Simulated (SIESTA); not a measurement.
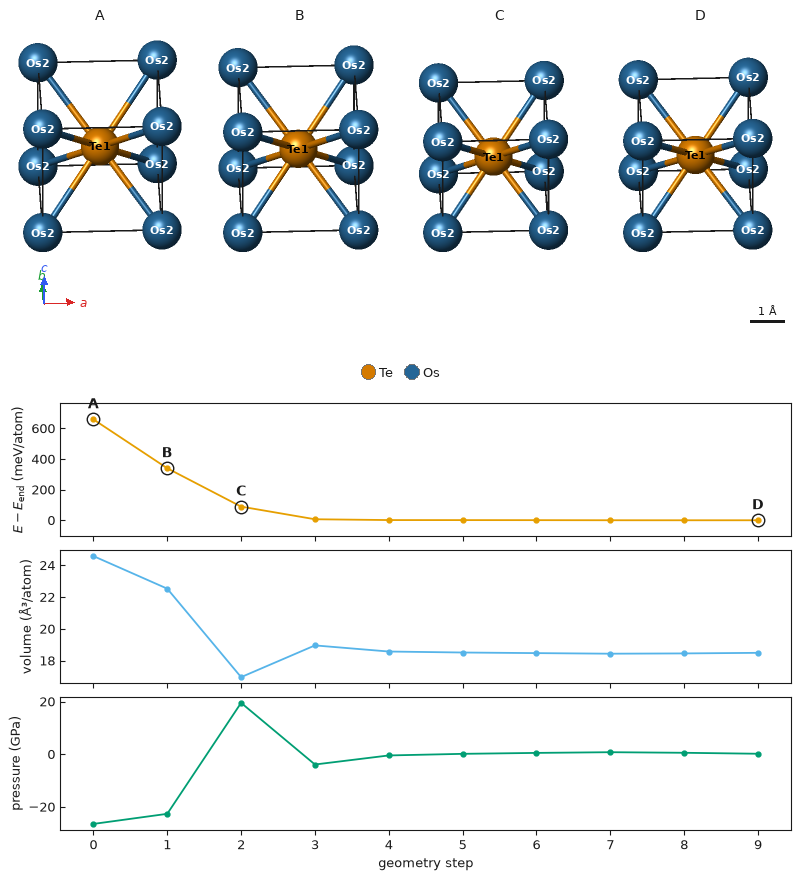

Frames of a relaxation of a crystal of TeOs (a generated structure, set up in P4/mmm), marked on the history of the run. The picture is a ball-and-stick view of the cell of the calculation, seen from a free direction.

The run lets cell and atoms move.

All numbers below come from Kohn-Sham DFT of a periodic cell, PBEsol, PseudoDojo 0.4 standard, converted to PSML in SIESTA 5.4.2.

The input:
```python
from ase import Atoms
from ase.calculators.siesta import Siesta
from ase.units import Ry, GPa
from ase.optimize import LBFGS
from ase.filters import FrechetCellFilter

atoms = Atoms(
    ['Te', 'Os'],
    cell=[
        [3.61114314, 0.0, 0.0],
        [0.0, 3.61114314, 0.0],
        [0.0, 0.0, 3.76974049],
    ],
    scaled_positions=[
        [0.5, 0.5, 0.5],
        [0.0, 0.0, 0.0],
    ],
    pbc=True,
)

fdf = {
    'SCFMustConverge': False,
    'OccupationFunction': 'FD',
    'ElectronicTemperature': '0.05 eV',
    'MaxSCFIterations': '120',
    'SCF.Mixer.Method': 'Pulay',
    'SCF.Mixer.Weight': '0.25',
    'SCF.Mixer.History': '8',
    'SCF.DM.Tolerance': '5.0e-05',
    'SCF.H.Tolerance': '1.0e-03 eV',
    'WriteForces': 'true',
    'Charge.Mulliken': 'end',
}
calc = Siesta(
    label="TeOs",
    command="siesta < PREFIX.fdf > PREFIX.out",
    pseudo_path="pseudos",
    pseudo_qualifier="",
    xc=('GGA', 'PBEsol'),
    basis_set="DZP",
    mesh_cutoff=800 * Ry,
    energy_shift=0.002 * Ry,
    kpts=[5, 5, 5],
    spin="non-polarized",
    fdf_arguments=fdf,
)
atoms.calc = calc

opt = LBFGS(FrechetCellFilter(atoms), trajectory="relax.traj")
converged = opt.run(fmax=0.04, steps=40)
print("converged:", converged)
print("cell (A):", atoms.cell.cellpar().round(5))
print("scaled positions:")
print(atoms.get_scaled_positions().round(6))
print(f"energy = {atoms.get_potential_energy():.6f} eV")
free = atoms.get_potential_energy(force_consistent=True)
print(f"free energy = {free:.6f} eV")
print("forces (eV/A):")
print(atoms.get_forces(apply_constraint=False).round(6))
print("stress (GPa, Voigt order, tension positive):", (atoms.get_stress() / GPa).round(4))
```

Command:
```bash
python run.py
```

**Describe the path.**

The atoms keep their places relative to the cell (all moves are under 0.005 Å). The drawn cell changes as follows: a = b 3.611 → 3.330 Å (−7.8 %), c 3.770 → 3.336 Å (−11.5 %); the volume changes by −24.8 %. Near-neighbour distances that change, for instance: Te1–Te1 3.770 → 3.336 Å, Te1–Os2 3.174 → 2.885 Å. The space group (tolerance 0.01 Å) goes from P4/mmm (No. 123) to Pm-3m (No. 221). Over 9 geometry steps the energy falls by 659 meV per atom. All forces vanish by symmetry, so only the cell relaxes. Pressure: −26.49 GPa at the start and 0.17 GPa at the end. Cost: 5.2 min on 1 thread of Intel(R) Xeon(R) 6985P-C CPU @ 2.30GHz (Granite Rapids) (shared host), peak memory 0.37 GiB. From step 0 to 1: volume −8.3 %, energy −319 meV per atom. From step 1 to 2: volume −24.7 %, energy −250 meV per atom. From step 2 to 9: volume +9.0 %, energy −89.2 meV per atom.

```tsv
step	E − E(0), meV/atom	pressure, GPa	volume, Å³/atom
0	0.00	-26.49	24.579
1	-319.22	-22.65	22.530
2	-569.64	19.51	16.963
3	-652.23	-3.91	18.960
4	-657.54	-0.47	18.575
5	-657.79	0.14	18.513
6	-658.11	0.49	18.475
7	-658.73	0.76	18.438
8	-658.87	0.54	18.455
9	-658.85	0.17	18.492
```
